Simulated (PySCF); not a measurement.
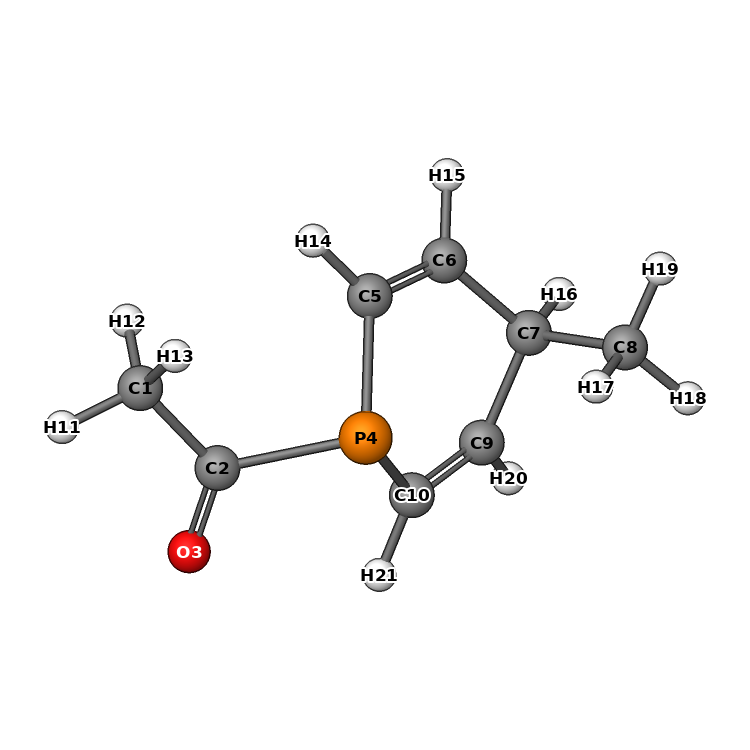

The questions are on ESP-fitted charges. The geometry was computed by an optimisation with GFN2-xTB. No frequency run is at hand to confirm it as a minimum. Method: PBE0/pcSseg-1, gas phase (PySCF 2.14.0).

Give the ESP-fitted charges atom by atom.

| atom | value (e) |
| --- | --- |
| C1 | −0.70 |
| C2 | 0.73 |
| O3 | −0.49 |
| P4 | −0.29 |
| C5 | −0.07 |
| C6 | −0.50 |
| C7 | 0.81 |
| C8 | −0.63 |
| C9 | −0.64 |
| C10 | 0.09 |
| H11 | 0.19 |
| H12 | 0.18 |
| H13 | 0.21 |
| H14 | 0.16 |
| H15 | 0.18 |
| H16 | −0.07 |
| H17 | 0.21 |
| H18 | 0.14 |
| H19 | 0.13 |
| H20 | 0.21 |
| H21 | 0.13 |

The geometry is semi-empirical. Around P such bond lengths and angles can be off by a tenth of an ångström or more and by several degrees, and values that hang on the shape move with them.

Cost: the PBE0/pcSseg-1 NMR shielding run behind this (21 atoms in its input) needed 2.8 min on one thread (processor not recorded).
